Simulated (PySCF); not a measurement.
C9H14CuNO (SMILES CC1=CC(C)=[NH]->[Cu]2([O]1)<-[C](C)#[C]->2C)

Input

```
{"job": {"kind": "uv", "xc": "CAM-B3LYP", "basis": "def2-SVPD", "ip": false, "nstates": 15}, "charge": 0, "multiplicity": 1}
Cu    -0.490634    -0.716466     0.051466
O      1.309844    -0.324062    -0.592530
C      1.804504     0.841461    -0.549114
C      3.204142     0.984608    -1.104471
C      1.180625     1.992599    -0.046862
C     -0.120166     2.077597     0.504127
C     -0.561997     3.443954     0.966700
N     -0.944645     1.062265     0.626127
H      3.205786     1.643510    -1.986872
H      3.882422     1.431085    -0.361579
H      3.582872    -0.003157    -1.395717
H      1.756051     2.919661    -0.085430
H      0.152352     3.855271     1.695908
H     -1.558071     3.414691     1.431702
H     -0.595280     4.143055     0.116791
H     -1.828374     1.333382     1.046159
C     -1.776064    -2.211033     0.265558
C     -3.125507    -2.181561     0.840837
C     -0.732742    -2.637589    -0.276848
C      0.288015    -3.477633    -0.908932
H     -3.784811    -1.514916     0.264127
H     -3.572486    -3.188372     0.844023
H     -3.107736    -1.808783     1.876170
H      0.043466    -4.546371    -0.805310
H      1.276499    -3.288362    -0.465957
H      0.370527    -3.238915    -1.980123
```

Run with:

```sh
OMP_NUM_THREADS=2 python probes_run.py task.json out
```

Geometry: PBE0-D3(BJ)/def2-SVP.

Computed with PySCF 2.14.0, CAM-B3LYP/def2-SVPD, SCF density, gas phase.

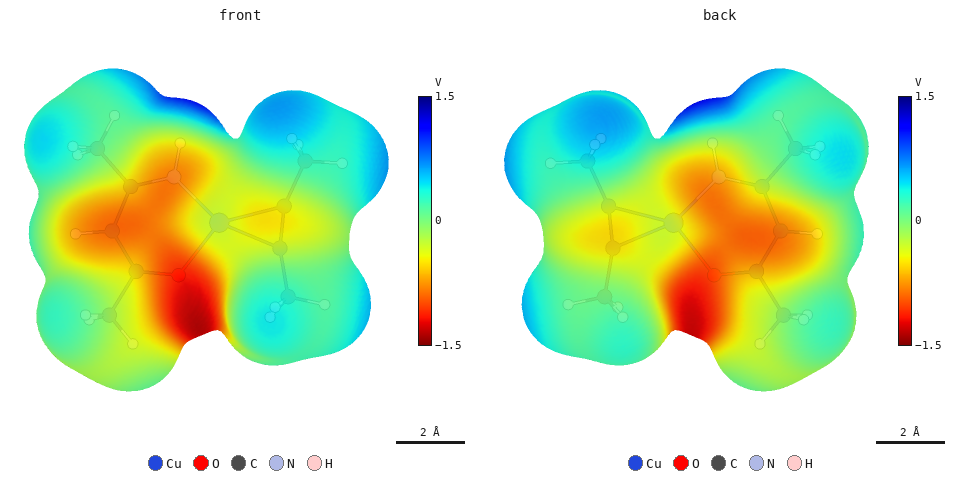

Figure 1. The electrostatic potential painted on the density surface at 0.001 e/bohr³, seen from the front and from behind; red is negative and blue positive.

### Which sites attract a positive test charge, and which a negative one?

A positive charge is drawn to the negative regions and a negative charge to the positive ones. The most negative region (about −1.3 V) lies over O2, the most positive (about +1.0 V) over H16. O2 is a likely acceptor of a hydrogen bond.

### What dipole moment does the calculation give?

Its dipole moment is 2.06 D.

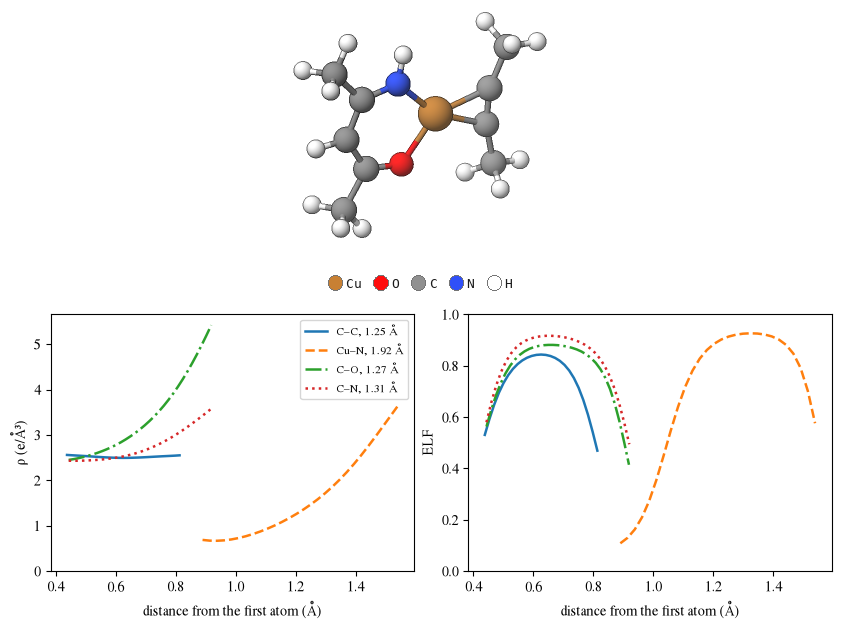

Figure 2. Electron density and ELF along straight lines between neighbouring atoms. The curves leave out the atomic cores. The structure is drawn too.

### What can be read from the curves?

C–C (1.25 Å): ρ is about 2.5 e/Å³ halfway; the ELF peaks at about 0.85 between the atoms; a short, multiple covalent bond.
Cu–N (1.92 Å): ρ is about 0.68 e/Å³ halfway; the ELF peaks at about 0.95 in the valence shell of N, 0.6 Å from its nucleus, and is about 0.20 at the midpoint.
C–O (1.27 Å): ρ is about 2.9 e/Å³ halfway; the ELF peaks at about 0.90 between the atoms: a short, strongly polar bond.
C–N (1.31 Å): ρ at the midpoint is about 2.6 e/Å³; the ELF peaks at about 0.90 between the atoms: a covalent bond.

Time and hardware: the TDDFT CAM-B3LYP/def2-SVPD run behind this (26 atoms in its input) took 3.6 min of wall time on 2 threads of AMD EPYC 7R43, with a peak memory of 3.3 GiB. The host was shared, so the time is rough.
